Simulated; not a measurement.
# C2H6Cl2Si (dichlorodimethylsilane): the energy, rung by rung

C2H6Cl2Si: 11 atoms, total charge 0, spin state singlet. As SMILES, `C[Si](C)(Cl)Cl`. Geometry: optimised at B3LYP/def2-SVP.

```xyz
11

C    -1.4865    0.2621    0.5745
Si    0.0501    0.4064   -0.4770
C     1.4251   -0.7598    0.0098
Cl   -0.4657    0.0353   -2.4650
Cl    0.7617    2.3644   -0.3517
H    -1.2524    0.4785    1.6294
H    -2.2566    0.9730    0.2381
H    -1.9029   -0.7562    0.5093
H     1.7392   -0.5715    1.0492
H     2.2993   -0.6260   -0.6455
H     1.0886   -1.8062   -0.0709
```

Quantity: the dissociation energy of the Si2–C1 bond into doublet CH3Cl2Si and doublet CH3 (shapes relaxed at B3LYP/def2-SVP, no zero-point term), in eV. The values are calculated.

```tsv
level	kind	program	value (eV)	less CCSD(T)/def2-SVP	CPU time (all runs)
HF/def2-SVP	Hartree–Fock	unnamed code	3.14	-0.92	1.9 s
PBE/def2-SVP	GGA	unnamed code	4.03	-0.03	3.6 s
r2SCAN/def2-SVP	meta-GGA	unnamed code	3.93	-0.13	7.8 s
B3LYP/def2-SVP	global hybrid	unnamed code	3.93	-0.13	4.7 s
wB97M-V/def2-SVP	range-separated hybrid	unnamed code	4.41	+0.35	17 s
MP2/def2-SVP	perturbation theory	unnamed code	4.20	+0.14	2.2 s
CCSD(T)/def2-SVP	coupled cluster or CI	unnamed code	4.06	0.00	17 s
```

CCSD(T)/def2-SVP is the highest level here, not the true value. The values span 3.14 to 4.41 eV. Hartree–Fock misses the correlation of the electron pair that is broken and comes out low. Measured bond enthalpies also hold zero-point and thermal terms, a few tenths of an eV less. Times are those of the runs behind each value, whatever else they computed, on shared processors: orders of magnitude only.

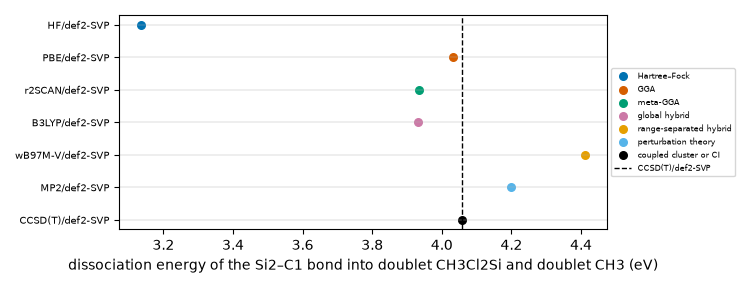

The values of the table, level by level.

Hardware for the timed runs behind this: one thread of Intel Xeon 6975P-C (Granite Rapids). The hosts were shared with other jobs. The program was a development build.
